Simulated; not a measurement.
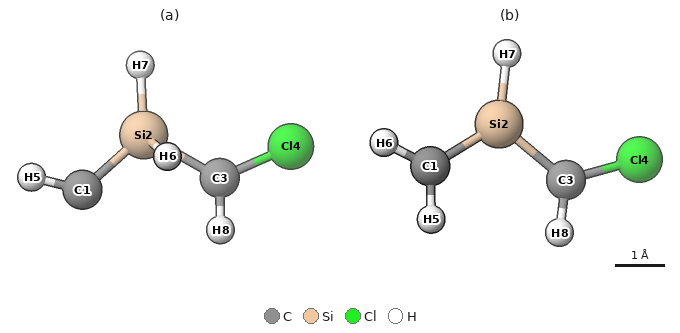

The structure of C₂H₄ClSi (charge +1) before (left) and after (right) a relaxation, at one scale.

The picture is a ball-and-stick view, seen at a tilt.



All numbers below come from RKS PBE-D4/def2-SVP. Set-up: force threshold 0.03 eV/Å; at most 250 steps.

What changed between the two?

The largest move after the best rigid fit is that of H6, 2.58 Å. By element the largest moves are H 2.58 Å, C 0.60 Å, Cl 0.46 Å, Si 0.41 Å. Some distances before and after: Si2–H6 1.420 → 2.549 Å, C1–H6 2.076 → 1.105 Å, C3–Cl4 1.637 → 1.661 Å, C1–Si2 1.740 → 1.763 Å. New bonds form: C1–H6 (2.08 → 1.11 Å). Bonds break: Si2–H6 (1.42 → 2.55 Å). Among the angles between lasting bonds that change: Si2–C1–H5 124.6° → 121.0°. Among other motions, groups turn about C1–Si2 by about 180°. Over 21 geometry steps the energy falls by 449.2 kJ/mol. Largest force component: 3.5 eV/Å at the start, 0.022 eV/Å at the end.

Time and hardware: the run behind this (8 atoms in its input) needed 12 s of wall time on 2 threads of AMD EPYC 9B45. Launch command: `dft run in.yaml --threads 2 --pin off --events-out ev --progress --plain --max-ram 4352MiB`. The host was shared with other jobs. The program was a development build.
